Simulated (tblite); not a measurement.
# C6H9AlN2: geometry relaxation (part 1 of 2)

C6H9AlN2, SMILES C=Nc1ccc[n+]([AlH3-])c1, computed with GFN2-xTB geometry optimisation, gas phase (tblite 0.8.0).

It belongs to a series of runs on one base structure; here: H on C replaced by N=CH2.

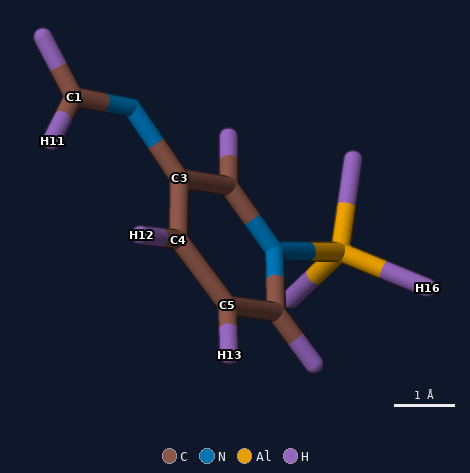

*The input geometry (stick view, seen at a tilt; atoms are numbered from 1 in the order of the input). Sticks mark near contacts.*

Bond lengths as drawn: Al–H 1.58 to 1.62 Å, Al–N 1.93 Å, C–C 1.37 to 1.40 Å, C–H 1.09 to 1.11 Å and C–N 1.27 to 1.42 Å.

### Input
```
{"job": {"kind": "relax", "xc": "GFN2-xTB", "basis": "xTB"}, "charge": 0, "multiplicity": 1}
C     -3.448500     0.652300    -0.093000
N     -2.235400     0.988300     0.074200
C     -1.097500     0.159500    -0.116700
C     -1.156500    -1.199100    -0.290000
C      0.019800    -1.898600    -0.467200
C      1.257400    -1.266800    -0.516500
N      1.277800     0.074300    -0.357000
Al     2.925200     1.086800    -0.379500
C      0.153900     0.776000    -0.161300
H     -4.232300     1.414600     0.116600
H     -3.781800    -0.330500    -0.432400
H     -2.122200    -1.720300    -0.251900
H      0.025400    -2.984900    -0.597400
H      2.188900    -1.812500    -0.668500
H      2.690300     2.477700     0.420700
H      4.103000     0.329400     0.375100
H      3.234200     1.400100    -1.896900
H      0.189500     1.859900    -0.034800
```

The first line tells a small driver script what to run in tblite; the rest is the geometry in Å.

Hardware: 1 CPU thread, shared host.

Run as:
```bash
OMP_NUM_THREADS=1 python <driver script> task.json out
```

### Log
```
step      E/eV     max force
  0    -661.86042    2.197
  1    -662.02545    1.624
  2    -662.14443    0.885
  3    -662.22970    0.809
  4    -662.24807    0.604
  5    -662.26294    0.313
  6    -662.28099    0.263
  7    -662.28745    0.246
  8    -662.29379    0.185
  9    -662.29977    0.202
 10    -662.30826    0.236
 11    -662.31765    0.229
 12    -662.32716    0.282
 13    -662.33559    0.241
 14    -662.34224    0.175
 15    -662.34643    0.132
 16    -662.34908    0.143
 17    -662.35124    0.127
 18    -662.35375    0.143
 19    -662.35668    0.139
 20    -662.35976    0.148
 21    -662.36296    0.139
 22    -662.36644    0.159
 23    -662.37023    0.151
 24    -662.37433    0.158
 25    -662.37891    0.222
 26    -662.38474    0.218
 27    -662.39199    0.240
 28    -662.39919    0.226
 29    -662.40490    0.247
 30    -662.40696    0.361
 31    -662.41388    0.200
 32    -662.41821    0.244
 33    -662.42384    0.215
 34    -662.42695    0.184
 35    -662.42971    0.131
 36    -662.43142    0.080
 37    -662.43245    0.068
 38    -662.43316    0.084
 39    -662.43361    0.117
 40    -662.43440    0.073
 41    -662.43510    0.053
 42    -662.43609    0.057
 43    -662.43676    0.072
 44    -662.43797    0.083
 45    -662.43905    0.076
 46    -662.44001    0.072
 47    -662.44092    0.072
 48    -662.44199    0.064
 49    -662.44293    0.066
 50    -662.44361    0.053
 51    -662.44417    0.047
 52    -662.44473    0.053
 53    -662.44508    0.052
 54    -662.44541    0.040
 55    -662.44580    0.044
 56    -662.44638    0.064
 57    -662.44714    0.079
 58    -662.44787    0.066
 59    -662.44841    0.064
 60    -662.44889    0.076
 61    -662.44948    0.088
 62    -662.45012    0.077
 63    -662.45072    0.061
 64    -662.45131    0.074
 65    -662.45194    0.074
 66    -662.45265    0.064
 67    -662.45329    0.058
 68    -662.45369    0.050
 69    -662.45374    0.134
 70    -662.45404    0.033
 71    -662.45415    0.033
 72    -662.45442    0.040
 73    -662.45466    0.051
 74    -662.45513    0.068
 75    -662.45562    0.067
 76    -662.45634    0.051
 77    -662.45678    0.045
 78    -662.45705    0.047
 79    -662.45735    0.047
 80    -662.45774    0.051
 81    -662.45815    0.056
 82    -662.45852    0.068
 83    -662.45892    0.059
 84    -662.45926    0.047
 85    -662.45951    0.044
 86    -662.45976    0.032
 87    -662.46001    0.035
 88    -662.46028    0.038
 89    -662.46056    0.043
 90    -662.46085    0.044
 91    -662.46116    0.047
 92    -662.46145    0.037
 93    -662.46164    0.033
 94    -662.46175    0.020
 95    -662.46182    0.018
 96    -662.46187    0.016
 97    -662.46192    0.017
 98    -662.46196    0.015
 99    -662.46198    0.011
100    -662.46201    0.013
101    -662.46204    0.016
102    -662.46208    0.022
103    -662.46213    0.022
104    -662.46219    0.016
105    -662.46223    0.015
106    -662.46226    0.014
107    -662.46228    0.011
108    -662.46230    0.010
109    -662.46233    0.012
110    -662.46237    0.013
111    -662.46241    0.014
112    -662.46244    0.012
113    -662.46246    0.013
114    -662.46249    0.016
115    -662.46253    0.018
116    -662.46258    0.020
117    -662.46265    0.023
118    -662.46275    0.028
119    -662.46291    0.033
120    -662.46310    0.029
121    -662.46323    0.018
122    -662.46329    0.015
123    -662.46331    0.013
124    -662.46333    0.014
125    -662.46336    0.014
126    -662.46339    0.009
```

### Trajectory as extended XYZ (Å, eV, eV/Å), 27 of the 127 frames kept, from step=0 to step=126
```
18
Properties=species:S:1:pos:R:3:forces:R:3 step=0 energy=-661.86042
C    -3.4485    0.6523   -0.0930    0.6210   0.5380   0.2190
N    -2.2354    0.9883    0.0742   -0.0130  -0.1540   0.0560
C    -1.0975    0.1595   -0.1167   -1.2320   1.2990  -0.1220
C    -1.1565   -1.1991   -0.2900   -0.4330  -1.2540   0.1060
C     0.0198   -1.8986   -0.4672    0.6790  -1.1780  -0.2810
C     1.2574   -1.2668   -0.5165   -1.0690   1.0650   0.2750
N     1.2778    0.0743   -0.3570   -0.3730  -0.2330   0.0700
Al    2.9252    1.0868   -0.3795    1.5930   1.4970   0.2180
C     0.1539    0.7760   -0.1613    0.2460  -0.4060  -0.0880
H    -4.2323    1.4146    0.1166    0.7890  -0.6750  -0.1660
H    -3.7818   -0.3305   -0.4324   -0.1380   0.0600  -0.0760
H    -2.1222   -1.7203   -0.2519    0.5550   0.1490  -0.0340
H     0.0254   -2.9849   -0.5974   -0.2370   0.3590   0.0680
H     2.1889   -1.8125   -0.6685   -0.2030   0.4740   0.0940
H     2.6903    2.4777    0.4207   -0.4650  -0.4170  -0.0900
H     4.1030    0.3294    0.3751   -0.4320  -0.4480  -0.1130
H     3.2342    1.4001   -1.8969   -0.3400  -0.3590  -0.0750
H     0.1895    1.8599   -0.0348    0.4520  -0.3160  -0.0610
18
Properties=species:S:1:pos:R:3:forces:R:3 step=5 energy=-662.26294
C    -3.4164    0.6519   -0.0904    0.1850   0.1510   0.0480
N    -2.2161    0.9984    0.0849   -0.1370  -0.2050  -0.0770
C    -1.1262    0.1622   -0.1403    0.1340   0.1470   0.0640
C    -1.1590   -1.2246   -0.2809   -0.1930  -0.1700  -0.0650
C     0.0169   -1.9253   -0.4754    0.1040  -0.0060  -0.0050
C     1.2143   -1.2264   -0.5047   -0.1320   0.0050   0.0210
N     1.2621    0.0923   -0.3431    0.1750   0.0240   0.0080
Al    3.0506    1.2009   -0.3687   -0.1600  -0.1610  -0.0510
C     0.1360    0.7633   -0.1676    0.0750   0.0400  -0.0240
H    -4.1826    1.3842    0.1150    0.0340   0.0700   0.0830
H    -3.7823   -0.3138   -0.4422    0.1080  -0.0700  -0.1180
H    -2.1047   -1.7401   -0.2504   -0.0520  -0.1340   0.0530
H     0.0090   -3.0012   -0.5974   -0.0050   0.1410   0.0170
H     2.1521   -1.7402   -0.6536    0.1370   0.1400   0.0270
H     2.6332    2.4605    0.4265   -0.2080   0.1900   0.1370
H     4.0650    0.2720    0.3679   -0.0400  -0.2300   0.0040
H     3.1997    1.3629   -1.9140   -0.0620  -0.0810  -0.1290
H     0.2395    1.8294   -0.0419    0.0360   0.1490   0.0050
18
Properties=species:S:1:pos:R:3:forces:R:3 step=10 energy=-662.30826
C    -3.4022    0.6544   -0.0952    0.1900   0.0340   0.0110
N    -2.2028    0.9902    0.0877    0.0080  -0.0160   0.0340
C    -1.1155    0.1607   -0.1437    0.1180  -0.0120   0.0100
C    -1.1660   -1.2350   -0.2852    0.1070   0.2070   0.0400
C     0.0240   -1.9162   -0.4767   -0.0240   0.0820   0.0280
C     1.2175   -1.2128   -0.4986    0.0670   0.0200  -0.0280
N     1.2723    0.1036   -0.3390   -0.1150   0.1040   0.0530
Al    3.0161    1.1897   -0.3649    0.0160  -0.0340  -0.0730
C     0.1465    0.7762   -0.1685   -0.1190   0.0160  -0.0280
H    -4.1523    1.3895    0.1396   -0.1240   0.0530   0.0530
H    -3.7512   -0.3061   -0.4775   -0.0170  -0.0110  -0.1130
H    -2.1072   -1.7700   -0.2353    0.1460   0.0780   0.0090
H     0.0137   -2.9843   -0.5960    0.0820  -0.1450  -0.0240
H     2.1745   -1.6930   -0.6403    0.0380  -0.0410   0.0180
H     2.5698    2.4797    0.4469   -0.0280  -0.1400  -0.0650
H     4.0290    0.1997    0.3575   -0.2000   0.0160  -0.0700
H     3.1709    1.3288   -1.9425   -0.0840  -0.0450   0.1640
H     0.2541    1.8514   -0.0448   -0.0600  -0.1650  -0.0200
18
Properties=species:S:1:pos:R:3:forces:R:3 step=15 energy=-662.34643
C    -3.3798    0.6668   -0.1015   -0.1250   0.0050  -0.0030
N    -2.1858    0.9921    0.1134   -0.0210  -0.0260   0.0830
C    -1.1040    0.1705   -0.1423   -0.0210  -0.0040   0.0190
C    -1.1330   -1.2201   -0.2779   -0.0170  -0.0970   0.0060
C     0.0530   -1.9047   -0.4760    0.0560  -0.0410  -0.0090
C     1.2400   -1.1930   -0.4962    0.0050  -0.0170   0.0300
N     1.2672    0.1221   -0.3303    0.0940  -0.0390  -0.0610
Al    2.9678    1.1653   -0.3715    0.0330   0.0290   0.0280
C     0.1431    0.7892   -0.1753    0.0790   0.0160   0.0160
H    -4.1368    1.3859    0.1768   -0.0470  -0.0660  -0.0190
H    -3.7153   -0.2748   -0.5493   -0.0120   0.1160  -0.0620
H    -2.0618   -1.7638   -0.2139   -0.0710  -0.0130   0.0200
H     0.0487   -2.9781   -0.5985    0.0420   0.0490   0.0110
H     2.2083   -1.6588   -0.6196   -0.0110   0.0070   0.0030
H     2.5018    2.4409    0.4379    0.0400  -0.0420  -0.0150
H     3.9224    0.1299    0.3239   -0.0030  -0.0390   0.0640
H     3.1128    1.2810   -1.9248   -0.0250   0.0350  -0.1110
H     0.2427    1.8559   -0.0514    0.0020   0.1270  -0.0010
18
Properties=species:S:1:pos:R:3:forces:R:3 step=19 energy=-662.35668
C    -3.3840    0.6735   -0.1019    0.1150  -0.0170  -0.0070
N    -2.1882    0.9801    0.1401   -0.0210  -0.0360   0.0430
C    -1.0980    0.1697   -0.1345   -0.0190  -0.0190   0.0410
C    -1.1259   -1.2254   -0.2729    0.0030   0.0870   0.0290
C     0.0648   -1.9046   -0.4740   -0.0440   0.0500   0.0360
C     1.2484   -1.1889   -0.4913   -0.0100   0.0440  -0.0280
N     1.2760    0.1276   -0.3377   -0.1150   0.0430   0.0230
Al    2.9690    1.1620   -0.3762    0.0040  -0.0560  -0.0800
C     0.1519    0.7966   -0.1750   -0.1260  -0.0010   0.0040
H    -4.1525    1.3750    0.1857    0.0160   0.0070   0.0410
H    -3.7133   -0.2442   -0.5920   -0.0390  -0.0080  -0.1300
H    -2.0609   -1.7639   -0.2036    0.0450   0.0100   0.0040
H     0.0707   -2.9752   -0.5975    0.0130  -0.0380   0.0080
H     2.2173   -1.6507   -0.6132    0.0210  -0.0190  -0.0020
H     2.4945    2.4220    0.4335    0.0620   0.0570   0.0300
H     3.8910    0.1032    0.3311    0.0470  -0.0050   0.0360
H     3.0900    1.2774   -1.9413    0.0200   0.0350  -0.0160
H     0.2405    1.8720   -0.0559    0.0270  -0.1320  -0.0330
18
Properties=species:S:1:pos:R:3:forces:R:3 step=24 energy=-662.37433
C    -3.3875    0.6731   -0.1123   -0.0990  -0.0070  -0.0410
N    -2.2038    0.9444    0.2085   -0.0260  -0.0610  -0.0050
C    -1.1058    0.1662   -0.1012    0.0100  -0.0030  -0.0250
C    -1.1153   -1.2245   -0.2518   -0.0240  -0.0900   0.0290
C     0.0772   -1.8978   -0.4594   -0.0040  -0.0280  -0.0200
C     1.2544   -1.1736   -0.4920   -0.0260  -0.0510   0.0320
N     1.2615    0.1425   -0.3488    0.0550  -0.0160  -0.0320
Al    2.9718    1.1383   -0.4054   -0.0160   0.0910   0.1280
C     0.1347    0.8005   -0.1731    0.0730   0.0010   0.0220
H    -4.1642    1.3492    0.2164    0.0290  -0.0150   0.0580
H    -3.7165   -0.1796   -0.7166    0.1100   0.0720  -0.0660
H    -2.0476   -1.7615   -0.1834   -0.0470  -0.0840   0.0350
H     0.1065   -2.9690   -0.5877   -0.0910   0.0080   0.0300
H     2.2262   -1.6379   -0.6048   -0.0320   0.0810  -0.0220
H     2.5250    2.4092    0.4311    0.0820  -0.0350  -0.0710
H     3.8644    0.0676    0.3545    0.0020   0.0550  -0.1320
H     3.0682    1.2903   -1.9765    0.0620  -0.0420   0.0650
H     0.2420    1.8687   -0.0739   -0.0590   0.1240   0.0190
18
Properties=species:S:1:pos:R:3:forces:R:3 step=29 energy=-662.40490
C    -3.4012    0.6693   -0.1404    0.1800   0.0440   0.0160
N    -2.2358    0.8660    0.2873   -0.0110   0.0310  -0.0600
C    -1.1159    0.1508   -0.0653   -0.0090  -0.0310  -0.0160
C    -1.1166   -1.2428   -0.2121    0.0130   0.0020  -0.0510
C     0.0791   -1.8999   -0.4396    0.0260  -0.0250   0.0480
C     1.2459   -1.1603   -0.4871    0.0250   0.0450  -0.0270
N     1.2444    0.1590   -0.3641   -0.0590   0.0140   0.0820
Al    2.9772    1.1364   -0.4118    0.0180  -0.0600  -0.1260
C     0.1169    0.8099   -0.1629   -0.0860  -0.0130  -0.0170
H    -4.1685    1.3040    0.2825   -0.1040  -0.1690  -0.0970
H    -3.6758   -0.0612   -0.9151    0.0200   0.2200   0.1100
H    -2.0433   -1.7947   -0.1400    0.0130   0.0370   0.0570
H     0.1048   -2.9704   -0.5603    0.0030  -0.0410   0.0040
H     2.2276   -1.5931   -0.6093    0.0190  -0.0690  -0.0470
H     2.6085    2.4041    0.4091   -0.0560   0.1760   0.0920
H     3.8484    0.0526    0.3233    0.0670  -0.0490  -0.0380
H     3.0799    1.2902   -1.9800    0.0410  -0.0440   0.0330
H     0.2155    1.8864   -0.0907   -0.1000  -0.0680   0.0370
18
Properties=species:S:1:pos:R:3:forces:R:3 step=34 energy=-662.42695
C    -3.3918    0.6843   -0.1525    0.0010  -0.0100  -0.0260
N    -2.2411    0.8376    0.3254   -0.1390  -0.0810  -0.0890
C    -1.1230    0.1373   -0.0542    0.0150   0.0230   0.0040
C    -1.1132   -1.2564   -0.1996   -0.0220   0.0690   0.0560
C     0.0877   -1.9060   -0.4232   -0.0460   0.0370  -0.0370
C     1.2458   -1.1516   -0.4869    0.0060  -0.0180   0.0120
N     1.2329    0.1684   -0.3584    0.0150  -0.0180  -0.0290
Al    2.9811    1.1336   -0.4247   -0.0060   0.0690   0.1170
C     0.0993    0.8090   -0.1601    0.0070  -0.0170   0.0340
H    -4.1981    1.2440    0.2982   -0.0200   0.0110  -0.0100
H    -3.6471    0.0431   -1.0057    0.0980   0.0930   0.0790
H    -2.0391   -1.8050   -0.1024    0.0170  -0.0140   0.0070
H     0.1081   -2.9778   -0.5438    0.0740   0.0080   0.0130
H     2.2284   -1.5816   -0.6229    0.0000  -0.0120  -0.0160
H     2.6379    2.4318    0.4103   -0.0240  -0.0600  -0.0520
H     3.8539    0.0323    0.2921    0.0290  -0.0060  -0.0240
H     3.0965    1.2766   -1.9808    0.0160  -0.0170  -0.0770
H     0.1731    1.8867   -0.0872   -0.0200  -0.0550   0.0380
18
Properties=species:S:1:pos:R:3:forces:R:3 step=39 energy=-662.43361
C    -3.3985    0.6939   -0.1655   -0.0080   0.0260   0.0130
N    -2.2621    0.8028    0.3498    0.0780   0.0420   0.0760
C    -1.1305    0.1332   -0.0389   -0.0200  -0.0380  -0.0020
C    -1.1100   -1.2594   -0.1789   -0.0010  -0.0690  -0.0210
C     0.0916   -1.9014   -0.4169    0.0460  -0.0300   0.0250
C     1.2477   -1.1450   -0.4874    0.0000   0.0270  -0.0140
N     1.2274    0.1747   -0.3601   -0.0070   0.0120   0.0220
Al    2.9842    1.1334   -0.4272   -0.0040  -0.0450  -0.0560
C     0.0897    0.8061   -0.1508   -0.0080   0.0120   0.0190
H    -4.2204    1.2096    0.3091   -0.0030   0.0230  -0.0210
H    -3.6128    0.1302   -1.0734   -0.0360  -0.0330  -0.0850
H    -2.0305   -1.8139   -0.0753   -0.0160  -0.0340   0.0040
H     0.1349   -2.9736   -0.5301   -0.0240   0.0150   0.0030
H     2.2302   -1.5745   -0.6318   -0.0240   0.0220  -0.0170
H     2.6479    2.4292    0.3997   -0.0270  -0.0100  -0.0080
H     3.8521    0.0138    0.2744    0.0170   0.0380  -0.0060
H     3.1001    1.2658   -1.9956    0.0050  -0.0100   0.0330
H     0.1501    1.8816   -0.0777    0.0320   0.0510   0.0360
18
Properties=species:S:1:pos:R:3:forces:R:3 step=44 energy=-662.43797
C    -3.3970    0.7057   -0.1786    0.0390   0.0160  -0.0040
N    -2.2741    0.7767    0.3732   -0.0110  -0.0210   0.0120
C    -1.1380    0.1198   -0.0236    0.0280   0.0230   0.0330
C    -1.1092   -1.2749   -0.1653    0.0090   0.0640   0.0190
C     0.1004   -1.9008   -0.4055   -0.0410  -0.0100  -0.0140
C     1.2460   -1.1315   -0.4911   -0.0030  -0.0290   0.0260
N     1.2177    0.1861   -0.3537   -0.0100  -0.0150  -0.0120
Al    2.9832    1.1219   -0.4417   -0.0120   0.0250   0.0240
C     0.0766    0.8078   -0.1323    0.0080  -0.0050   0.0120
H    -4.2313    1.1944    0.3014   -0.0060   0.0480  -0.0080
H    -3.5866    0.2007   -1.1272   -0.0260  -0.0270  -0.0340
H    -2.0253   -1.8387   -0.0542    0.0440   0.0130  -0.0150
H     0.1519   -2.9708   -0.5184    0.0010  -0.0510  -0.0060
H     2.2265   -1.5579   -0.6480    0.0350   0.0330  -0.0230
H     2.6384    2.4184    0.3839   -0.0160  -0.0100  -0.0130
H     3.8618    0.0144    0.2561    0.0240   0.0020   0.0140
H     3.1061    1.2501   -2.0013   -0.0030  -0.0120  -0.0490
H     0.1442    1.8849   -0.0502   -0.0570  -0.0460   0.0380
18
Properties=species:S:1:pos:R:3:forces:R:3 step=48 energy=-662.44199
C    -3.3919    0.7216   -0.1938   -0.0630   0.0080  -0.0060
N    -2.2857    0.7568    0.3912    0.0410   0.0210   0.0260
C    -1.1411    0.1119   -0.0005   -0.0330  -0.0380   0.0030
C    -1.1034   -1.2805   -0.1516    0.0170  -0.0610   0.0120
C     0.1052   -1.9044   -0.3995    0.0500  -0.0050  -0.0020
C     1.2442   -1.1264   -0.4911    0.0390  -0.0020  -0.0350
N     1.2088    0.1897   -0.3470    0.0050  -0.0050   0.0130
Al    2.9764    1.1121   -0.4533    0.0450   0.0140  -0.0390
C     0.0686    0.8052   -0.1075   -0.0090  -0.0190   0.0370
H    -4.2354    1.2043    0.2778    0.0180   0.0460   0.0130
H    -3.5694    0.2504   -1.1618    0.0180  -0.0300  -0.0470
H    -2.0091   -1.8582   -0.0436   -0.0490   0.0310   0.0000
H     0.1676   -2.9757   -0.5114   -0.0380   0.0170  -0.0090
H     2.2287   -1.5332   -0.6720    0.0360  -0.0250  -0.0050
H     2.6080    2.4017    0.3643   -0.0050   0.0430   0.0110
H     3.8818    0.0234    0.2456   -0.0150   0.0070   0.0090
H     3.1086    1.2289   -2.0191   -0.0260  -0.0210   0.0090
H     0.1294    1.8788   -0.0030   -0.0290   0.0180   0.0110
18
Properties=species:S:1:pos:R:3:forces:R:3 step=53 energy=-662.44508
C    -3.3912    0.7286   -0.2004    0.0520   0.0040   0.0060
N    -2.2879    0.7544    0.3932   -0.0100  -0.0160   0.0000
C    -1.1442    0.1013    0.0105    0.0170   0.0050   0.0040
C    -1.1002   -1.2902   -0.1452   -0.0140   0.0200  -0.0030
C     0.1119   -1.9074   -0.3991   -0.0290   0.0070  -0.0060
C     1.2491   -1.1257   -0.4973   -0.0140  -0.0070   0.0220
N     1.2075    0.1896   -0.3391    0.0020  -0.0070   0.0090
Al    2.9784    1.1145   -0.4599   -0.0230   0.0160   0.0100
C     0.0652    0.7979   -0.0876    0.0100  -0.0060  -0.0020
H    -4.2277    1.2312    0.2632    0.0060   0.0120  -0.0140
H    -3.5621    0.2519   -1.1685   -0.0090   0.0000  -0.0010
H    -2.0114   -1.8619   -0.0446    0.0100  -0.0160   0.0040
H     0.1623   -2.9785   -0.5143    0.0350   0.0020  -0.0220
H     2.2362   -1.5265   -0.6861   -0.0200  -0.0100  -0.0050
H     2.5903    2.4045    0.3558    0.0250   0.0230  -0.0180
H     3.8928    0.0369    0.2442   -0.0150   0.0090   0.0070
H     3.1051    1.2134   -2.0263   -0.0210  -0.0120   0.0020
H     0.1171    1.8724    0.0252   -0.0020  -0.0270   0.0080
18
Properties=species:S:1:pos:R:3:forces:R:3 step=58 energy=-662.44787
C    -3.3783    0.7418   -0.2110   -0.0530   0.0080  -0.0180
N    -2.2862    0.7476    0.4016    0.0080   0.0280  -0.0060
C    -1.1442    0.0864    0.0275   -0.0180  -0.0030   0.0150
C    -1.1025   -1.3018   -0.1392    0.0190  -0.0300  -0.0020
C     0.1124   -1.9093   -0.4023    0.0240  -0.0390  -0.0190
C     1.2483   -1.1261   -0.4967   -0.0030  -0.0120  -0.0120
N     1.2087    0.1864   -0.3205   -0.0180  -0.0120   0.0050
Al    2.9679    1.1236   -0.4641    0.0120  -0.0170  -0.0100
C     0.0643    0.7841   -0.0594   -0.0160   0.0210   0.0090
H    -4.2102    1.2709    0.2326    0.0100  -0.0200   0.0020
H    -3.5514    0.2601   -1.1776    0.0370   0.0210   0.0200
H    -2.0109   -1.8781   -0.0411    0.0100  -0.0110  -0.0040
H     0.1785   -2.9772   -0.5322   -0.0220  -0.0340  -0.0150
H     2.2305   -1.5265   -0.7071    0.0080  -0.0050   0.0180
H     2.5795    2.4237    0.3308    0.0150   0.0390  -0.0130
H     3.8954    0.0625    0.2450   -0.0150   0.0040   0.0230
H     3.0846    1.1835   -2.0336   -0.0300   0.0050  -0.0020
H     0.1048    1.8548    0.0709    0.0330   0.0570   0.0090
```

The GFN2-xTB geometry optimisation behind this (18 atoms in its input) took 1.7 s (wall time) on one thread of Arm Neoverse N1, with a peak memory of 0.18 GiB. The machine was shared with other jobs.
